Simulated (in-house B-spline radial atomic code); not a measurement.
System: the uranium ion U⁹⁺, configuration [Kr] 4d10 4f14 5s2 5p5 5d10 6s2 6p3 7s1 (high spin). All numbers are computed, not measured: scalar-relativistic (spin-free one-electron X2C) LDA (Slater, VWN5), spin-polarised, spherical fractional occupations, Fermi nucleus, basis-set limit (an in-house B-spline radial code). Radial functions and radii carry no picture-change correction.

Wanted: the number of electrons inside radius r (solid) and the radial density 4πr²ρ (dashed).

The count levels off at 83 electrons. Half of them lie within 0.306 bohr, 90 % within 1.03 bohr and 99 % within 2.25 bohr. The radial density has minima at 0.017, 0.074 and 0.21 bohr, where the count stands at 2.0, 10.9 and 30.2; these part the shells that the density resolves.

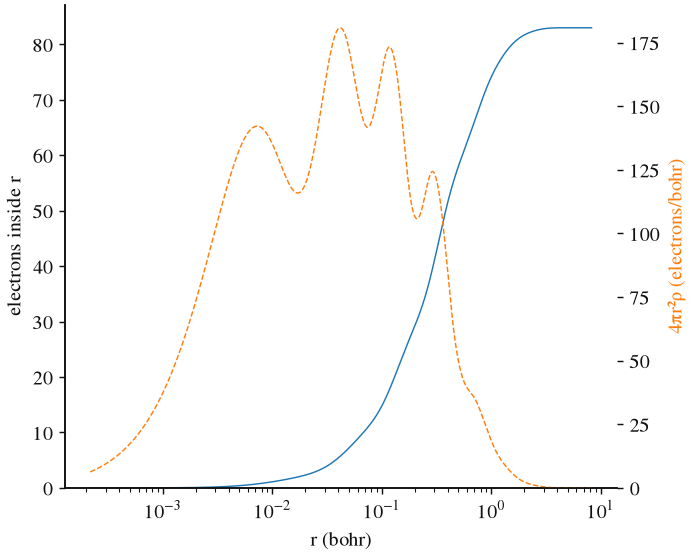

The run behind this took 0.31 s of wall time on one thread (processor not recorded).
